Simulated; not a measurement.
# Ti4H3: a trial structure relaxed, part 2 of 4

Aim: relax a trial structure of Ti4H3 and see where it ends, then test the end with a random kick.

DFT PBE, scalar-relativistic, plane waves, PAW. The steps go on from the part before.

### Step 7. Random kick, then relaxation

Atoms are moved at random (σ = 0.1 Å a coordinate) and the cell is strained at random (σ = 1.5 % a component).

input.yaml reads:

```yaml
crystal:
  lattice:
    - [4.1430462672, 0.0383652818, -0.0087641163]
    - [0.0383652818, 4.0962883885, 0.034569187]
    - [-0.0087641163, 0.034569187, 4.1974539409]
  atoms:
    - { symbol: Ti, position: [0.0036702107, 0.5152254637, 0.4974993942] }
    - { symbol: Ti, position: [0.519812238, -0.0274779504, 0.5355912496] }
    - { symbol: Ti, position: [0.5083548197, 0.4876837423, -0.0464397288] }
    - { symbol: Ti, position: [-0.0045331403, -0.007219166, 0.0274624069] }
    - { symbol: H, position: [0.5007158762, 0.030205184, -0.0301730793] }
    - { symbol: H, position: [-0.0124986595, 0.4883447922, 0.0173872292] }
    - { symbol: H, position: [-0.0155213449, 0.0132379342, 0.4986725284] }
basis:
  ecutwfc: 420
kpoints:
  mp_grid: { grid: [6, 6, 6] }
hamiltonian:
  xc: pbe
scf:
  occupations: { method: gaussian, width: 0.2 }
  lower_state_search: "off"
output:
  forces: true
  stress: true
  eigenvalues: true
relax:
  adjacent_minimum: "off"
  f_tol: 0.025
  max_steps: 60
  cell: { stress_tol: 0.25 }
```

Launch:

```sh
$ dft run input.yaml --threads 4 --pin off --max-ram 8192MiB --backend cpu --events-out ev --progress --plain --runs-dir out
```

Output:

```text
Warning: RAYON_NUM_THREADS=4 ignored (pool sized by the plan → 4); use --threads N
Engine: dft, aarch64-unknown-linux-gnu
Pseudopotentials: kind: paw
Pseudopotential: Ti, paw, valence charge 12, recommended cutoff 420 eV (normal), Ti.paw
Pseudopotential: H, paw, valence charge 1, recommended cutoff 420 eV (normal), H.paw
Functional definition: PBE
  parameter kappa = 0.804
  parameter beta = 0.06672455060314922
  exchange = pbe_x(kappa = kappa, mu = beta*pi^2/3)
  correlation = pbe_c(beta = beta)
Crystal: 7 atoms, lattice volume = 71.224 Å³
Basis set: ecut = 420 eV, 1373 PW (Γ), exchange–correlation on 60×60×60 points (8 copies of the dense FFT grid, shifted against one another)
Bands: 33, of which v1, the nominal top of the filled ones, is band 26 counted from 1 (25 counted from 0)
Symmetry: 1 space group operations
Space group: P1 (ITA 1), of the structure as read, at distance tolerance 4.1e-5 Å
k-points: 112 of 216 (time reversal used)
Non-local potential: Ti, projectors of the file, l = 0: 3, l = 1: 2, l = 2: 3, l = 3: 1
Non-local potential: H, projectors of the file, l = 0: 2, l = 1: 1
PAW form: soft (Blöchl's): semilocal exchange-correlation on the pseudo side does not see the compensation charge
PAW one-centre angular grid: Ti, 590 points (default); XC on 64 Gauss nodes
PAW one-centre angular grid: H, 110 points (default); XC on 64 Gauss nodes
Initial density: superposition of atomic densities (neutral atoms: chi_scale 0, normalization atom), corrected by the library's trained network
Initial wavefunctions: pseudopotential atomic-orbital guess
Functional: x = pbe(κ = 0.804, μ = 0.2195149727645171), c = pbe(β = 0.06672455060314922)
SCF iter   1: F=—  HF=-10047.608358 eV  |F-HF|=—  |Δ(HF+E_count)|=         —  Δρ=8.65e-3  dr2=8.39e-2  ethr=1.77e-3  ⟨swp⟩=4.0  Hψ=13735  notcnv=0
preconditioner: auto → Kerker (q_TF=auto, 2.581 Å⁻¹)  [metal: Δε(μ)=0.004 eV  Ē_g=4.176 eV  σ=0.200 eV  W_gap=0.01  n_scr=18 (ndim 8)  ℏωp=19.2 eV  f_vac=0.000  D(μ)=8.38/eV (n_scr^D=120)]
SCF iter   2: F=—  HF=-10047.602414 eV  |F-HF|=—  |Δ(HF+E_count)|=   5.94e-3  Δρ=4.18e-3  dr2=1.75e-2  ethr=1.64e-4  ⟨swp⟩=1.0  Hψ=4592  notcnv=0
SCF iter   3: F=—  HF=-10047.601200 eV  |F-HF|=—  |Δ(HF+E_count)|=   1.21e-3  Δρ=9.46e-4  dr2=6.83e-4  ethr=3.44e-5  ⟨swp⟩=1.9  Hψ=4102  notcnv=0
SCF iter   4: F=—  HF=-10047.601115 eV  |F-HF|=—  |Δ(HF+E_count)|=   8.46e-5  Δρ=1.40e-4  dr2=1.58e-5  ethr=1.34e-6  ⟨swp⟩=2.0  Hψ=4691  notcnv=0
SCF iter   5: F=—  HF=-10047.601082 eV  |F-HF|=—  |Δ(HF+E_count)|=   3.29e-5  Δρ=3.60e-5  dr2=8.72e-7  ethr=3.09e-8  ⟨swp⟩=2.0  Hψ=4775  notcnv=0
SCF iter   6: F=-10047.601082 eV  HF=-10047.601082 eV  |F-HF|=1.96e-8  |Δ(HF+E_count)|=   4.91e-8  Δρ=8.20e-6  dr2=4.18e-8  ethr=1.96e-10  ⟨swp⟩=7.4  Hψ=14908  notcnv=0
SCF 1 converged in 6 iterations: F = -10047.601082 eV  dr2 = 4.18e-8
relax step   1: F+E_penalty+E_count = -10047.60108214 eV  Δ(F+E_penalty+E_count) = +0.000e0 eV  max|allowed force component| = 1.753e0 eV/Å  Δτ_max = 0.0000 Å  P = +6.472 GPa  Ω = 71.224 Å³  (6 SCF iters, dr2 threshold 1.00e-7 eV, accepted)
Crystal: 7 atoms, lattice volume = 72.798 Å³
Basis set: ecut = 420 eV, 1391 PW (Γ), exchange–correlation on 60×60×60 points (8 copies of the dense FFT grid, shifted against one another)
Initial density: handed on by an earlier stage of this run
Initial wavefunctions: those handed on with the density
iter 1 solved again at ethr=8.79e-4 eV; its pass at ethr=3.10e-3 eV (dr2=4.48e-1 eV) is discarded
SCF iter   1: F=—  HF=-10048.184006 eV  |F-HF|=—  |Δ(HF+E_count)|=         —  Δρ=2.20e-2  dr2=4.49e-1  ethr=8.79e-4  ⟨swp⟩=1.0  Hψ=20800  notcnv=0
preconditioner: auto → Kerker (q_TF=auto, 2.571 Å⁻¹)  [metal: Δε(μ)=0.005 eV  Ē_g=4.118 eV  σ=0.200 eV  W_gap=0.01  n_scr=18 (ndim 8)  ℏωp=19.0 eV  f_vac=0.000  D(μ)=8.27/eV (n_scr^D=114)]
SCF iter   2: F=—  HF=-10048.135877 eV  |F-HF|=—  |Δ(HF+E_count)|=   4.81e-2  Δρ=1.17e-2  dr2=1.40e-1  ethr=8.79e-4  ⟨swp⟩=1.0  Hψ=3696  notcnv=0
SCF iter   3: F=—  HF=-10048.109949 eV  |F-HF|=—  |Δ(HF+E_count)|=   2.59e-2  Δρ=1.75e-3  dr2=4.39e-3  ethr=2.74e-4  ⟨swp⟩=2.0  Hψ=4697  notcnv=0
SCF iter   4: F=—  HF=-10048.108963 eV  |F-HF|=—  |Δ(HF+E_count)|=   9.85e-4  Δρ=3.66e-4  dr2=7.38e-5  ethr=8.61e-6  ⟨swp⟩=2.0  Hψ=4794  notcnv=0
SCF iter   5: F=—  HF=-10048.108653 eV  |F-HF|=—  |Δ(HF+E_count)|=   3.11e-4  Δρ=8.48e-5  dr2=3.27e-6  ethr=1.45e-7  ⟨swp⟩=2.5  Hψ=6082  notcnv=0
SCF iter   6: F=-10048.108653 eV  HF=-10048.108653 eV  |F-HF|=9.29e-8  |Δ(HF+E_count)|=   5.05e-7  Δρ=1.90e-5  dr2=2.07e-7  ethr=1.37e-9  ⟨swp⟩=7.2  Hψ=15554  notcnv=0
SCF 2 converged in 6 iterations: F = -10048.108653 eV  dr2 = 2.07e-7
relax step   2: F+E_penalty+E_count = -10048.10865309 eV  Δ(F+E_penalty+E_count) = -5.076e-1 eV  max|allowed force component| = 4.467e-1 eV/Å  Δτ_max = 0.1949 Å  P = +0.801 GPa  Ω = 72.798 Å³  energy of the carried Pulay correction = -1.002e-3 eV  (6 SCF iters, dr2 threshold 7.00e-7 eV, accepted)
Crystal: 7 atoms, lattice volume = 73.062 Å³
Basis set: ecut = 420 eV, 1393 PW (Γ), exchange–correlation on 60×60×60 points (8 copies of the dense FFT grid, shifted against one another)
iter 1 solved again at ethr=1.53e-4 eV; its pass at ethr=3.10e-3 eV (dr2=7.78e-2 eV) is discarded
SCF iter   1: F=—  HF=-10048.192921 eV  |F-HF|=—  |Δ(HF+E_count)|=         —  Δρ=1.08e-2  dr2=7.62e-2  ethr=1.53e-4  ⟨swp⟩=1.1  Hψ=20602  notcnv=0
preconditioner: auto → Kerker (q_TF=auto, 2.570 Å⁻¹)  [metal: Δε(μ)=0.019 eV  Ē_g=4.098 eV  σ=0.200 eV  W_gap=0.05  n_scr=18 (ndim 8)  ℏωp=18.9 eV  f_vac=0.000  D(μ)=8.23/eV (n_scr^D=108)]
SCF iter   2: F=—  HF=-10048.181059 eV  |F-HF|=—  |Δ(HF+E_count)|=   1.19e-2  Δρ=6.33e-3  dr2=3.10e-2  ethr=1.49e-4  ⟨swp⟩=1.0  Hψ=3696  notcnv=0
SCF iter   3: F=—  HF=-10048.172488 eV  |F-HF|=—  |Δ(HF+E_count)|=   8.57e-3  Δρ=6.85e-4  dr2=3.63e-4  ethr=6.08e-5  ⟨swp⟩=2.0  Hψ=4738  notcnv=0
SCF iter   4: F=—  HF=-10048.172010 eV  |F-HF|=—  |Δ(HF+E_count)|=   4.78e-4  Δρ=2.60e-4  dr2=1.79e-5  ethr=7.11e-7  ⟨swp⟩=2.0  Hψ=4782  notcnv=0
iter 5 did not close the SCF: its close was put off for the readings that it lacked (scf_convergence_deferred on its scf_iter line)
SCF iter   5: F=-10048.172019 eV  HF=-10048.172019 eV  |F-HF|=2.11e-8  |Δ(HF+E_count)|=   9.49e-6  Δρ=2.92e-5  dr2=3.92e-7  ethr=3.51e-8  ⟨swp⟩=2.3  Hψ=5621  notcnv=0
SCF iter   6: F=-10048.172019 eV  HF=-10048.172019 eV  |F-HF|=1.05e-8  |Δ(HF+E_count)|=   6.33e-8  Δρ=6.32e-6  dr2=2.24e-8  ethr=7.68e-10  ⟨swp⟩=3.7  Hψ=14529  notcnv=0
SCF 3 converged in 6 iterations: F = -10048.172019 eV  dr2 = 2.24e-8
relax step   3: F+E_penalty+E_count = -10048.17201941 eV  Δ(F+E_penalty+E_count) = -6.337e-2 eV  max|allowed force component| = 2.045e-2 eV/Å  Δτ_max = 0.1084 Å  P = -0.194 GPa  Ω = 73.062 Å³  energy of the carried Pulay correction = -1.167e-3 eV  (6 SCF iters, dr2 threshold 7.00e-7 eV, accepted)
[... 13 lines left out ...]
relax step   4: F+E_penalty+E_count = -10048.17666999 eV  Δ(F+E_penalty+E_count) = -4.651e-3 eV  max|allowed force component| = 7.418e-3 eV/Å  Δτ_max = 0.0050 Å  P = +0.213 GPa  Ω = 72.816 Å³  energy of the carried Pulay correction = -1.013e-3 eV  (6 SCF iters, dr2 threshold 7.00e-7 eV, accepted)
[... 11 lines left out ...]
relax step   5: F+E_penalty+E_count = -10048.14985544 eV  Δ(F+E_penalty+E_count) = +2.681e-2 eV  max|allowed force component| = 4.718e-2 eV/Å  Δτ_max = 0.0136 Å  P = +1.439 GPa  Ω = 72.252 Å³  energy of the carried Pulay correction = -6.568e-4 eV  (6 SCF iters, dr2 threshold 7.00e-7 eV, rejected (line search))
[... 12 lines left out ...]
relax step   6: F+E_penalty+E_count = -10048.17892682 eV  Δ(F+E_penalty+E_count) = -2.257e-3 eV  max|allowed force component| = 1.164e-2 eV/Å  Δτ_max = 0.0035 Å  P = -0.059 GPa  Ω = 72.958 Å³  energy of the carried Pulay correction = -1.102e-3 eV  (8 SCF iters, accepted)
[... 12 lines left out ...]
relax step   7: F+E_penalty+E_count = -10048.18181230 eV  Δ(F+E_penalty+E_count) = -2.885e-3 eV  max|allowed force component| = 9.657e-4 eV/Å  Δτ_max = 0.0020 Å  P = -0.024 GPa  Ω = 72.937 Å³  energy of the carried Pulay correction = -1.089e-3 eV  (6 SCF iters, dr2 threshold 5.86e-7 eV, accepted)
Basis set: ecut = 420 eV, 1429 PW (Γ), exchange–correlation on 60×54×60 points (8 copies of the dense FFT grid, shifted against one another)
Initial wavefunctions: pseudopotential atomic-orbital guess (no wavefunctions were taken with the density)
iter 1 solved again at ethr=1.21e-8 eV; its pass at ethr=3.10e-3 eV (dr2=6.15e-6 eV) is discarded
SCF iter   1: F=—  HF=-10048.183134 eV  |F-HF|=—  |Δ(HF+E_count)|=         —  Δρ=3.71e-4  dr2=3.10e-6  ethr=1.21e-8  ⟨swp⟩=4.1  Hψ=23476  notcnv=1
preconditioner: auto → Kerker (q_TF=auto, 2.570 Å⁻¹)  [metal: Δε(μ)=0.008 eV  Ē_g=4.123 eV  σ=0.200 eV  W_gap=0.02  n_scr=18 (ndim 8)  ℏωp=19.0 eV  f_vac=0.000  D(μ)=7.47/eV (n_scr^D=84)]
SCF iter   2: F=—  HF=-10048.183188 eV  |F-HF|=—  |Δ(HF+E_count)|=   5.43e-5  Δρ=1.89e-4  dr2=8.29e-7  ethr=6.08e-9  ⟨swp⟩=2.0  Hψ=5914  notcnv=0
SCF iter   3: F=—  HF=-10048.183248 eV  |F-HF|=—  |Δ(HF+E_count)|=   6.00e-5  Δρ=3.84e-6  dr2=2.13e-9  ethr=1.63e-9  ⟨swp⟩=2.0  Hψ=4676  notcnv=0
iter 4 did not close the SCF: its close was put off for the readings that it lacked (scf_convergence_deferred on its scf_iter line)
SCF iter   4: F=-10048.183248 eV  HF=-10048.183248 eV  |F-HF|=1.19e-9  |Δ(HF+E_count)|=   6.46e-9  Δρ=1.45e-6  dr2=3.61e-10  ethr=4.18e-12  ⟨swp⟩=2.6  Hψ=6637  notcnv=0
iter 5 did not close the SCF: its close was put off for the readings that it lacked (scf_convergence_deferred on its scf_iter line)
SCF iter   5: F=-10048.183248 eV  HF=-10048.183248 eV  |F-HF|=7.28e-12  |Δ(HF+E_count)|=   1.26e-9  Δρ=1.39e-7  dr2=1.38e-11  ethr=1.00e-12  ⟨swp⟩=2.2  Hψ=4969  notcnv=0
SCF iter   6: F=-10048.183248 eV  HF=-10048.183248 eV  |F-HF|=0.00e0  |Δ(HF+E_count)|=  1.82e-12  Δρ=4.45e-8  dr2=8.15e-13  ethr=1.00e-12  ⟨swp⟩=1.7  Hψ=8127  notcnv=0
SCF 8 converged in 6 iterations: F = -10048.183248 eV  dr2 = 8.15e-13
relax step   8: F+E_penalty+E_count = -10048.18324831 eV  Δ(F+E_penalty+E_count) = -1.436e-3 eV  max|allowed force component| = 9.643e-4 eV/Å  Δτ_max = 0.0000 Å  P = -0.010 GPa  Ω = 72.937 Å³  stress off target by 1.60e-1 GPa  SCF on the basis re-selected at this cell (its energy is not comparable with the rows above)  (6 SCF iters)
basis re-selected at this cell: Δ(F+E_penalty+E_count) = -1.436e-3 eV, ΔP = +0.014 GPa vs the last step (what re-selecting the basis moved, of the pressure what is left beyond the Pulay correction that the steps carried, after the strain that the cell walked since its last selection, with what the two solves' SCF thresholds leave and, on support functions, any second-order correction that the steps lacked; it is no measure of the basis error at this ecutwfc). The dense FFT grid was sized anew with the basis: this SCF ran on 30×27×30 points, the steps before it on 30×30×30, so part of this shift can come from that change (see relax.cell in the input reference). This SCF's stress stands 1.60e-1 GPa from its target on what of the cell is left free (relax.cell.stress_tol is 2.50e-1 GPa) and its largest allowed force component is 9.64e-4 eV/Å (relax.f_tol is 2.50e-2 eV/Å): within both
SCF converged after 6 iterations
Free energy (F): -10048.183248 eV
Harris-Foulkes:  -10048.183248 eV  (|F-HF|=0.00e0)
Internal energy: -10048.033946 eV  (E = F + TS)
E sigma→0 (E₀):  -10048.108597 eV
Entropy (-TS):   -0.149302 eV (-21.329 meV/atom)
Fermi energy:    13.396053 eV
--- Per-component energies (eV) ---
  E_band       = -613.725533
  E_kinetic    = 1136.296944
  E_local      = -3233.855320  (includes V_loc(G=0)·N_el)
  E_nonlocal   = 37.141655
  E_hartree    = 1330.083652
  E_xc         = -419.821555
  E_vxc        = -526.806840  (∫ρ·V_xc dr)
  E_paw        = -4192.797551  (= ΣΔE_a)
  E_vpaw       = -686.666260  (= ΣTr[D̂ρ^β])
  E_aug_tail   = -0.003045  (compensation charges beyond the density's cutoff)
  E_ewald      = -4705.078725
  E_smearing   = -0.149302  (= −TS)
  E_closure    = 0.000000  (closes the sum)
  Σ components = -10048.183248   (vs F -10048.183248, Δ=0.00e0)
--- Forces (eV/Å), atoms counted from 1 ---
  atom   1  Ti    -0.00035402     0.00045591     0.00064825
  atom   2  Ti    -0.00005541    -0.00042496    -0.00087698
  atom   3  Ti     0.00041487     0.00096433     0.00039445
  atom   4  Ti    -0.00015994     0.00002482     0.00044667
  atom   5  H      0.00006475    -0.00094847    -0.00043823
  atom   6  H     -0.00002344     0.00033042     0.00035532
  atom   7  H      0.00011323    -0.00040206    -0.00052948
  max |Σ_I F_I| component: 3.18e-8 eV/Å
--- Stress (GPa, compression-positive) ---
       -0.124829      -0.007271       0.001770
       -0.007271       0.159734      -0.009003
        0.001770      -0.009003      -0.065225
  P = ⅓ Tr σ = -0.0101 GPa (-0.101 kbar)
--- Band table (eV; the first three rows and the last of 112) ---
  k-point 0: bands = ["-43.3072", "-43.1907", "-43.1582", "-43.1431", "-19.8207", "-19.7997", "-19.7981", "-19.5119", "-19.5084", "-19.5024", "-19.4738", "-19.3713", "-19.3712", "-19.2547", "-19.2282", "-19.2281", "4.2247", "6.4685", "6.5222", "10.4722", "11.5119", "11.6892", "11.6900", "13.9389", "13.9595", "14.5349", "14.7952", "14.8330", "15.3142", "15.8125", "16.1845", "16.5461", "16.6560"]
  k-point 1: bands = ["-43.2986", "-43.1947", "-43.1608", "-43.1450", "-19.7994", "-19.7788", "-19.7663", "-19.5269", "-19.5136", "-19.5083", "-19.4703", "-19.3816", "-19.3636", "-19.2699", "-19.2664", "-19.2375", "4.4502", "6.5042", "6.6570", "10.5890", "11.6266", "11.8126", "11.8432", "13.7700", "14.0856", "14.2203", "14.3051", "14.6300", "15.1368", "15.1749", "15.7660", "16.1737", "16.3833"]
  k-point 2: bands = ["-43.2751", "-43.2123", "-43.1619", "-43.1496", "-19.7413", "-19.7258", "-19.6742", "-19.5790", "-19.5698", "-19.4999", "-19.4348", "-19.4181", "-19.3544", "-19.3413", "-19.3099", "-19.2621", "5.0397", "6.4235", "6.9768", "10.8165", "11.9706", "12.1636", "12.2954", "13.2909", "13.3213", "13.6846", "14.0031", "14.4911", "14.5171", "14.9141", "15.3064", "15.6383", "15.8749"]
  k-point 111: bands = ["-43.2234", "-43.2062", "-43.1825", "-43.1817", "-19.9010", "-19.9004", "-19.8983", "-19.7595", "-19.3787", "-19.3778", "-19.3569", "-19.3169", "-19.3125", "-19.3113", "-19.2659", "-19.2309", "8.2745", "8.2791", "8.2794", "10.2673", "10.4523", "10.5036", "10.5051", "13.3672", "13.4041", "13.6131", "13.6172", "13.9298", "13.9816", "14.1069", "14.1138", "14.4154", "16.4798"]
--- Relaxed structure (7 steps of the walk, 6 accepted, 1 SCFs on fresh bases) ---
  F+E_penalty+E_count = -10048.18324831 eV   max|allowed force component| = 9.643e-4 eV/Å   (the final SCF, on the basis selected at the relaxed cell)
  cell:  # Å, volume = 72.9372 Å³
    - [4.291066645617112, -0.0013728760353864816, -5.7133252067029586e-5]
    - [0.001615489236959609, 3.97031114226964, 0.0014653606021715546]
    - [-7.9926760576653e-5, -0.0011242862540942339, 4.281139755032786]
  atoms:
    - { symbol: Ti, position: [1.3434043209555971e-5, 0.49999434965263884, 0.4999603746190129] }
    - { symbol: Ti, position: [0.5000075154238521, 8.566462962850889e-6, 0.5000300944912681] }
    - { symbol: Ti, position: [0.4999845056037826, 0.49998881037630694, -1.5189200896050371e-5] }
    - { symbol: Ti, position: [6.000893572768364e-6, -9.706637634295895e-6, -2.871933172490705e-5] }
    - { symbol: H, position: [0.4999955653189355, 2.8381092816449623e-5, 4.250208459964226e-5] }
    - { symbol: H, position: [7.857404362558399e-6, 0.4999796145470621, -5.4863584691050926e-5] }
    - { symbol: H, position: [-1.4878787715118098e-5, 9.984505847453976e-6, 0.5000658011224313] }
```

It took 49 s on 4 threads of Arm Neoverse V2, shared host; peak memory 0.51 GiB.

Relaxation path:

```
step  E - E(step 1) (eV/cell)  largest force component (eV/Å)  pressure (GPa)  volume (Å³)
   1                   0.0000                          1.7525            6.47        71.22
   2                  -0.5076                          0.4467            0.80        72.80
   3                  -0.5709                          0.0204           -0.19        73.06
   4                  -0.5756                          0.0074            0.21        72.82
   5                  -0.5488                          0.0472            1.44        72.25
   6                  -0.5778                          0.0116           -0.06        72.96
   7                  -0.5807                          0.0010           -0.02        72.94
   8                  -0.5822                          0.0010           -0.01        72.94
```

Step 1 is the start. Step 8 repeats the geometry before it on a plane-wave basis chosen anew for that cell, so its energy need not be comparable with the rows above. Step 5 was tried and not accepted.

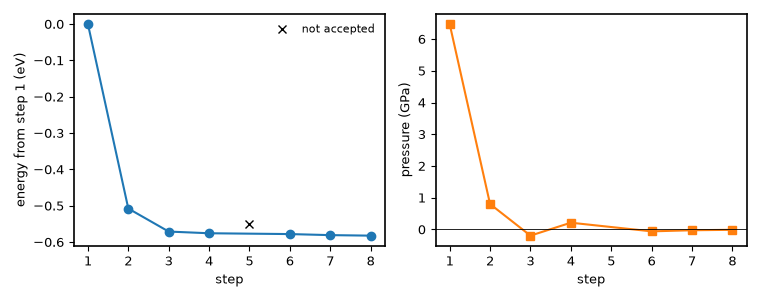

Energy and pressure along the relaxation.

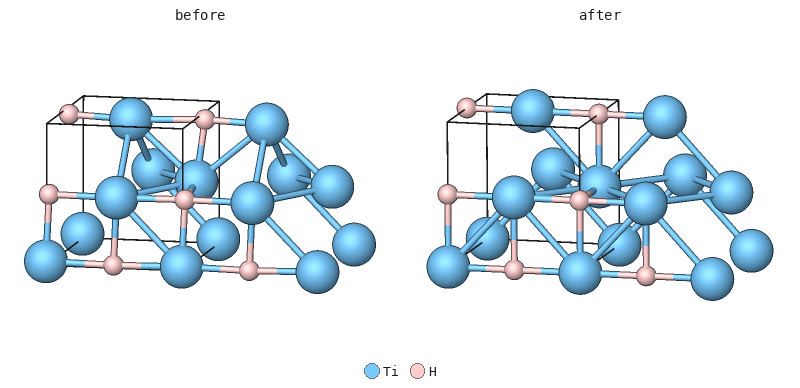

The structure before (left) and after (right) the relaxation, drawn at the same scale.

|  | before | after | change |
| --- | --- | --- | --- |
| a (Å) | 4.143 | 4.291 | +3.6 % |
| b (Å) | 4.097 | 3.970 | -3.1 % |
| c (Å) | 4.198 | 4.281 | +2.0 % |
| α (°) | 89.05 | 89.99 | +1.1 % |
| β (°) | 90.24 | 90.00 | -0.3 % |
| γ (°) | 88.93 | 90.00 | +1.2 % |
| volume (Å³/atom) | 10.17 | 10.42 | +2.4 % |
| shortest distance (Å) | 1.844 | 1.985 | +7.7 % |
| space group (0.01 Å) | P1 | P4/mmm | changed |

Against the unmoved cell on the same mesh the energy changed by -2.9 meV/atom and the volume by +0.1 %. At a tolerance of 0.1 Å, which suits this loose relaxation, its space group is P4/mmm. The end is relaxed again on a finer mesh, to see whether the gain is real. In a metal a coarse mesh leaves noise of tens of meV/atom between unlike cells.

### Step 8. The kicked end on a coarse mesh

The end of the kicked run is made exact in the group found at a tolerance of 0.05 Å and reduced to its primitive cell.

input.yaml reads:

```yaml
crystal:
  lattice:
    - [4.2861033845, 0.0, 0.0]
    - [0.0, 4.2861033845, 0.0]
    - [0.0, 0.0, 3.9703117414]
  atoms:
    - { symbol: Ti, position: [0.0, 0.5, 0.5] }
    - { symbol: Ti, position: [0.0, 0.0, 0.0] }
    - { symbol: Ti, position: [0.5, 0.0, 0.5] }
    - { symbol: Ti, position: [0.5, 0.5, 0.0] }
    - { symbol: H, position: [0.5, 0.0, 0.0] }
    - { symbol: H, position: [0.5, 0.5, 0.5] }
    - { symbol: H, position: [0.0, 0.5, 0.0] }
basis:
  ecutwfc: 420
kpoints:
  mp_grid: { grid: [4, 4, 4] }
hamiltonian:
  xc: pbe
scf:
  occupations: { method: gaussian, width: 0.1 }
  lower_state_search: "off"
output:
  forces: true
  stress: true
  eigenvalues: true
```

Launch:

```sh
$ dft run input.yaml --threads 4 --pin off --max-ram 8192MiB --backend cpu --events-out ev --progress --plain --runs-dir out
```

Output, cut to the lines that bear on the results:

```text
[...]
SCF converged after 6 iterations
Free energy (F): -10048.092615 eV
[...]
E sigma→0 (E₀):  -10048.069189 eV
Entropy (-TS):   -0.046852 eV (-6.693 meV/atom)
Fermi energy:    13.377393 eV
[...]
--- Forces (eV/Å), atoms counted from 1 ---
  atom   1  Ti     0.00000000     0.00000000     0.00000000
  atom   2  Ti    -0.00000000    -0.00000000     0.00000000
  atom   3  Ti     0.00000000    -0.00000000     0.00000000
  atom   4  Ti     0.00000000    -0.00000000     0.00000000
  atom   5  H     -0.00000000     0.00000000     0.00000000
  atom   6  H      0.00000000    -0.00000000     0.00000000
  atom   7  H      0.00000000    -0.00000000     0.00000000
[...]
--- Stress (GPa, compression-positive) ---
        0.238904       0.000000       0.000000
        0.000000       0.238904       0.000000
        0.000000       0.000000       0.491303
  P = ⅓ Tr σ = 0.3230 GPa (3.230 kbar)
--- Band table (eV; the first three rows and the last of 18) ---
[...]
```

It took 0.63 s on 4 threads of Arm Neoverse V2, shared host; peak memory 0.37 GiB.

From the probe: pressure 0.3 GPa, largest force 0.00 eV/Å, gap on this mesh none (metal). The coarse relaxation is skipped.

(Part 2 of 4 ends here.)
